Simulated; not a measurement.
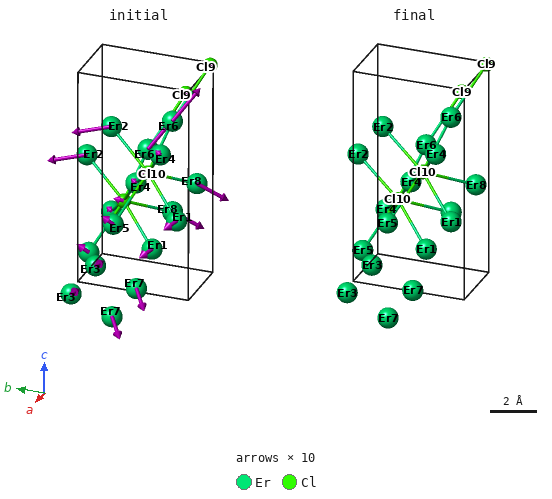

The structure of crystalline Er4Cl (a generated structure, set up in P1) (coarse preliminary run) before (left) and after (right) a relaxation, at one scale. The purple arrows give the displacements (the part carried along by the change of the cell is left out), magnified 10 times.

A ball-and-stick model of the cell of the calculation, repeated 2 × 1 × 1 with one cell outlined, seen from a free direction.

Theory: DFT PBE, scalar-relativistic, plane waves, PAW; 4f electrons in the core of a trivalent norm-conserving potential.

Input
```yaml
crystal:
  lattice:
    - [-3.2992523952, 3.2750238754, 3.2362979668]
    - [3.34804099, -3.213745564, 3.2238082503]
    - [6.6879113493, 6.5293874036, 0.1100669062]
  atoms:
    - { symbol: Er, position: [0.2437412656, 0.2746424369, 0.2533379256] }
    - { symbol: Er, position: [0.7312391386, 0.7563174448, 0.7267657217] }
    - { symbol: Er, position: [0.4759355485, 0.9548396684, 0.0098196836] }
    - { symbol: Er, position: [0.0003185665, 0.4753089675, 0.5186206143] }
    - { symbol: Er, position: [0.7899681343, 0.7257105683, 0.2710034438] }
    - { symbol: Er, position: [0.289936624, 0.3028828693, 0.734044243] }
    - { symbol: Er, position: [0.9608334152, 0.4778736504, 1.0083273246] }
    - { symbol: Er, position: [0.4820384007, 1.0376584759, 0.4851886469] }
    - { symbol: Cl, position: [0.0379162498, 0.0170869596, -0.005937477] }
    - { symbol: Cl, position: [0.4880726567, 0.4776789588, 0.4988298735] }
basis:
  ecutwfc: 770
kpoints:
  mp_grid: { grid: [4, 4, 4] }
hamiltonian:
  xc: pbe
  pseudopotentials:
    kind: paw
    paw: { Er: "pseudopotentials/pbe/nc/lanthanide_3plus/Er.nc.paw" }
scf:
  occupations: { method: gaussian, width: 0.2 }
  lower_state_search: "off"
output:
  forces: true
  stress: true
  eigenvalues: true
relax:
  adjacent_minimum: "off"
  f_tol: 0.025
  max_steps: 60
  cell: { stress_tol: 0.25 }
```

Command:
```bash
dft run input.yaml --threads 1 --pin off --max-ram 2560MiB --backend cpu --events-out ev --progress --plain --runs-dir out
```

Question: Describe what moved and what it gained.

Answer: The run was cut off at its time limit before the relaxation converged, so the last structure is only a point on the way. Over 1 geometry step the energy falls by 122 meV per atom. The largest force component goes from 2.1 to 0.95 eV/Å. The pressure goes from 3.03 to 0.93 GPa. The largest move relative to the cell is that of Er6, 0.20 Å along [−1 −3 2]. By element the largest moves are Er 0.20 Å, Cl 0.05 Å. The volume changes by +1.4 %, with a 5.664 → 5.700 Å (+0.6 %), b 5.651 → 5.666 Å (+0.3 %), c 9.347 → 9.388 Å (+0.4 %), α 88.1° → 88.3°, β 90.4° → 89.7°. Among the contacts that change: Er2–Er6 2.890 → 3.202 Å, Er2–Er6 (another image) 3.573 → 3.318 Å, Er8–Cl10 2.482 → 2.684 Å, Er6–Cl10 2.487 → 2.683 Å. Among the angles between lasting bonds that change: Cl10–Er8–Cl10 174.6° → 171.4°, Cl9–Er2–Cl10 172.4° → 169.3°, Cl9–Er6–Cl10 171.0° → 173.3°. The space group stays P1 (No. 1).

Run time: the PBE cell relaxation behind this (10 atoms in its input) was stopped at its time limit after 8.7 min of wall time on one thread of Arm Neoverse V1, with a peak memory of 1.3 GiB. The host was shared, and the program was a development build.
